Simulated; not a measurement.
A series of calculations on CH$_{3}$FSSn

Part 1: Relaxation

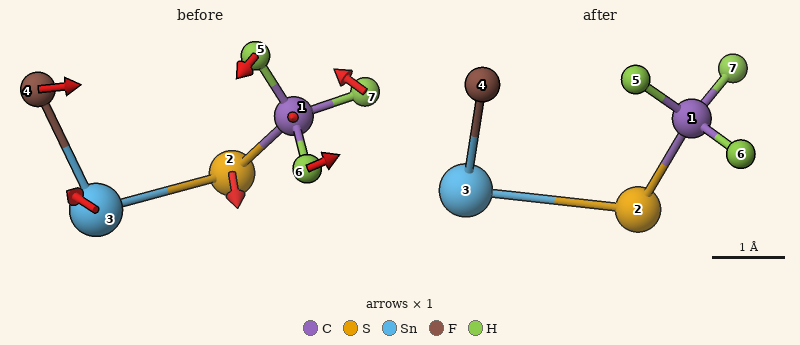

The structure of CH₃FSSn before (left) and after (right) a relaxation, at one scale. The red arrows give the displacements, at their true length.

A ball-and-stick model, seen from a free direction.

The run was meant to prepare an end point of a later path (torsion) calculation, from a guessed geometry; whether the relaxed structure still is that end point isn't judged here.

The calculation used an electronic-structure code, RKS PBE/def2-SVP.

The input:
```yaml
crystal:
  periodic: [false, false, false]
  atoms:
    - { symbol: C, position_ang: [-0.814, -0.18, 0.4611] }
    - { symbol: S, position_ang: [0.0846, -1.506, -0.2772] }
    - { symbol: Sn, position_ang: [1.453, -0.0275, -1.6057] }
    - { symbol: F, position_ang: [2.495, 1.2101, -0.416] }
    - { symbol: H, position_ang: [-0.1852, 0.5265, 1.0048] }
    - { symbol: H, position_ang: [-1.371, 0.4561, -0.3534] }
    - { symbol: H, position_ang: [-1.6012, -0.5472, 1.1407] }
basis:
  gaussian: { orbitals: def2-SVP }
hamiltonian:
  xc: pbe
relax:
  f_tol: 0.015
  max_steps: 40
```

Launched with:
```bash
dft run input.yaml --threads 1 --pin off --max-ram 2048MiB --backend cpu --events-out ev --progress --plain --runs-dir out
```

**Describe what moved and what it gained.**

Over 10 geometry steps the energy falls by 68.2 kJ/mol. The largest force component goes from 2.1 to 0.0095 eV/Å. The atom that moves furthest after the best rigid fit is Sn3 (0.76 Å). By element the largest moves are Sn 0.76 Å, F 0.63 Å, S 0.63 Å, H 0.59 Å, C 0.14 Å. Near-neighbour distances that change, for instance: C1–S2 1.764 → 1.837 Å, C1–H6 1.174 → 1.107 Å, S2–Sn3 2.413 → 2.472 Å, C1–H5 1.091 → 1.108 Å. Among the angles between lasting bonds that change: S2–Sn3–F4 110.2° → 95.1°, C1–S2–Sn3 93.4° → 102.5°, H5–C1–H6 105.6° → 110.0°. Among other motions, groups turn about C1–S2 by about 60°, S2–Sn3 by about 60°.

Part 2: Relaxation

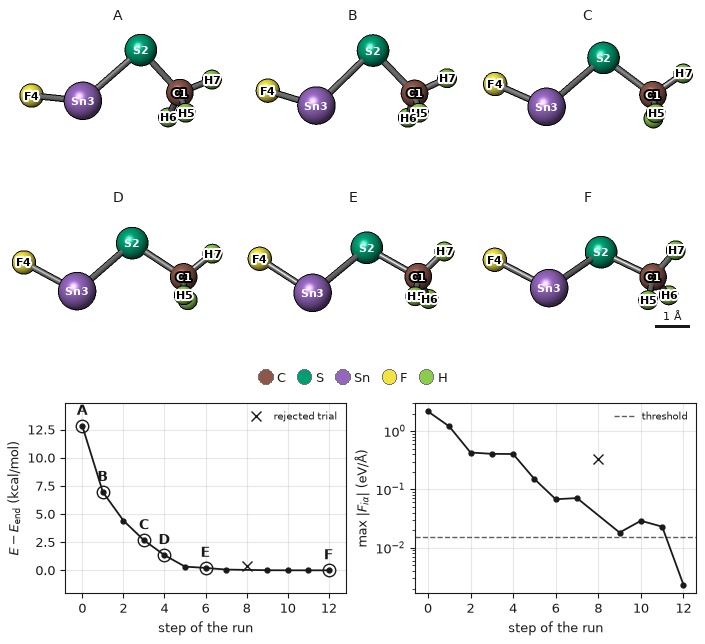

Frames of a relaxation of CH3FSSn, marked on the history of the run. A ball-and-stick model, seen at a tilt.

The run was meant to prepare an end point of a later path (torsion) calculation, from a guessed geometry; whether the relaxed structure still is that end point isn't judged here.

The calculation used an electronic-structure code, RKS PBE/def2-SVP.

Input
```yaml
crystal:
  periodic: [false, false, false]
  atoms:
    - { symbol: C, position_ang: [-0.814, -0.18, 0.4611] }
    - { symbol: S, position_ang: [0.0846, -1.506, -0.2772] }
    - { symbol: Sn, position_ang: [1.453, -0.0275, -1.6057] }
    - { symbol: F, position_ang: [1.19826, -0.41449, -3.55971] }
    - { symbol: H, position_ang: [-0.1852, 0.5265, 1.0048] }
    - { symbol: H, position_ang: [-1.371, 0.4561, -0.3534] }
    - { symbol: H, position_ang: [-1.6012, -0.5472, 1.1407] }
basis:
  gaussian: { orbitals: def2-SVP }
hamiltonian:
  xc: pbe
relax:
  f_tol: 0.015
  max_steps: 40
```

Run as
```bash
dft run input.yaml --threads 1 --pin off --max-ram 2048MiB --backend cpu --events-out ev --progress --plain --runs-dir out
```

What happens along the run?

Answer. The energy falls by 12.8 kcal/mol in 11 accepted moves (12 points after the start). Largest force component: 2.2 eV/Å at the start, 0.0023 eV/Å at the end. The line search rejected the trial step at point 8 of the run, counted from 0. The largest move after the best rigid fit is that of S2, 1.14 Å. Largest moves by element: S 1.14 Å, H 0.94 Å, F 0.82 Å, Sn 0.20 Å, C 0.14 Å. Some distances before and after: C1–S2 1.764 → 1.840 Å, C1–H6 1.174 → 1.107 Å, S2–Sn3 2.413 → 2.472 Å, Sn3–F4 2.008 → 1.981 Å. Among the angles between lasting bonds that change: S2–Sn3–F4 110.2° → 96.4°, C1–S2–Sn3 93.4° → 99.1°, H6–C1–H7 105.6° → 108.9°. Among other motions, groups turn about C1–S2 by about 60°, S2–Sn3 by about 60°. From step 0 to 1: S2 moves most (0.19 Å), energy −5.88 kcal/mol. From step 1 to 3: F4 moves most (0.37 Å), energy −4.28 kcal/mol. From step 3 to 4: S2 moves most (0.19 Å), energy −1.32 kcal/mol. From step 4 to 6: S2 moves most (0.27 Å), energy −1.13 kcal/mol. From step 6 to 12: Sn3 moves most (0.22 Å), energy −0.22 kcal/mol.

```
step  E − E(0), kcal/mol  largest force component, eV/Å      note
   0                0.00                         2.1718          
   1               -5.88                         1.2030          
   2               -8.41                         0.4291          
   3              -10.16                         0.4070          
   4              -11.49                         0.4044          
   5              -12.50                         0.1506          
   6              -12.62                         0.0678          
   7              -12.77                         0.0710          
   8              -12.45                         0.3267  rejected
   9              -12.82                         0.0182          
  10              -12.83                         0.0290          
  11              -12.83                         0.0230          
  12              -12.84                         0.0023
```

Part 3: Path

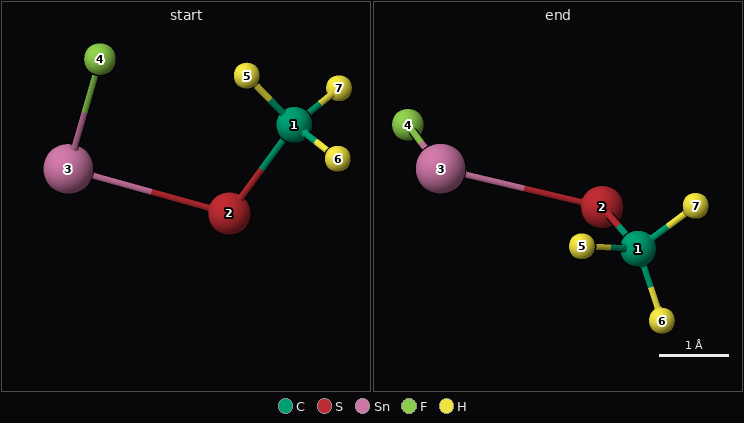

The two relaxed end points of a path for CH₃FSSn. Style: ball-and-stick. Shown at a tilt.

Method: RKS PBE/def2-SVP.

Run with 7 movable images; climbing image; force threshold 0.03 eV/Å; iteration limit 43.

Start:
```xyz
7

C    -0.8221   -0.0566    0.3987
S    -0.2128   -1.2941   -0.8153
Sn    2.0331   -0.4280   -1.3783
F     1.9201    1.1620   -0.1713
H    -0.0574    0.7271    0.5672
H    -1.7510    0.3983    0.0040
H    -1.0488   -0.5767    1.3493
```

End:
```xyz
7

C    -1.0932   -0.0903    0.5167
S     0.0995   -0.8447   -0.6637
Sn    1.9442    0.7872   -0.4490
F     3.1686   -0.0929   -1.7342
H    -0.7085    0.8396    0.9867
H    -2.0301    0.1523   -0.0208
H    -1.3192   -0.8191    1.3187
```

What barrier does the band find between them, and by what path?

Answer. Forward barrier 49.5 kJ/mol, backward barrier 34.8 kJ/mol, with image 3 at the top; the reaction energy is +14.7 kJ/mol. The motion is a rotation about the S2–Sn3 bond by about 180°. No bond forms or breaks between the ends. Bond angles that change up to the highest image, for instance: C1–S2–Sn3 102.5° → 90.4°, S2–Sn3–F4 95.1° → 100.8°. The band converged in 20 iterations. The largest component of the band force went from 78 to 0.021 eV/Å. The climbing image converged on the top of the path. Its vibrational analysis gives one imaginary mode (94i cm⁻¹), as a transition state must have.

Energies of the converged images:

| image | path (Å) | E (kJ/mol) |
| --- | --- | --- |
| 0 | 0.00 | 0.0 |
| 1 | 0.99 | 4.8 |
| 2 | 1.99 | 20.6 |
| 3 | 2.98 | 49.5 |
| 4 | 3.80 | 37.7 |
| 5 | 4.62 | 19.4 |
| 6 | 5.43 | 17.2 |
| 7 | 6.25 | 16.9 |
| 8 | 7.07 | 14.7 |

The geometry at the top of the path:

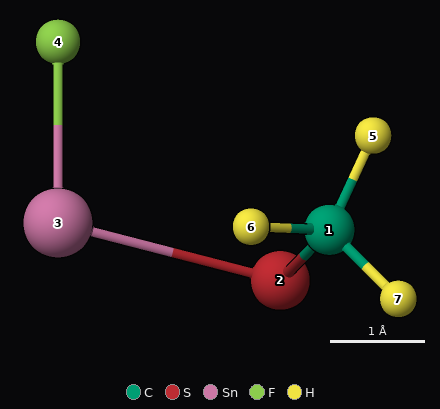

The run took 6.4 min on 1 thread of Intel(R) Xeon(R) Platinum 8259CL CPU @ 2.50GHz (Skylake/Cascade Lake) (shared host), peak memory 0.15 GiB.
